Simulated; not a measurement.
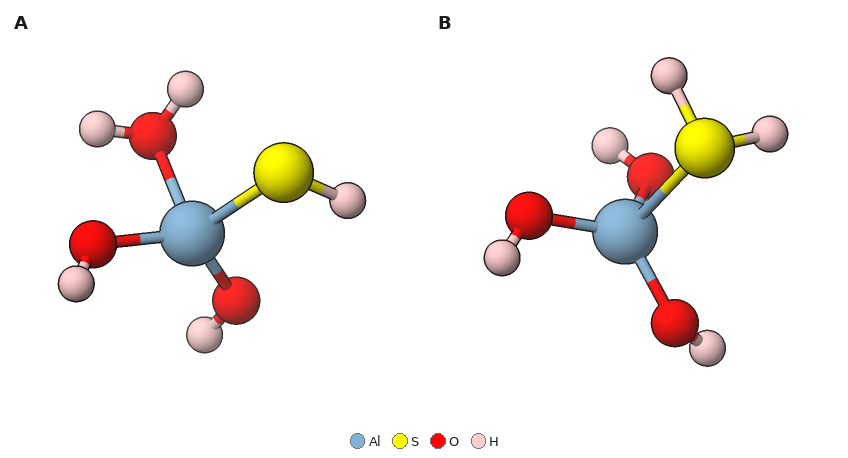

2 stationary structures of one formula. Geometries: PBE0-D4/def2-TZVP. Electronic energies: PBE0-D4/def2-TZVP, without zero-point energy. Each is one conformer, not always the lowest.

Question: Which structure is the most stable?

Answer: A is lowest (a minimum); B lies 27.0 kJ/mol above it.

Run times: of two timed runs behind this (inputs of 10 atoms), the shorter took 2.2 min of wall time and the longer 2.5 min, on 4 threads of Arm Neoverse V1. The hosts were shared with other jobs. The program was a development build.
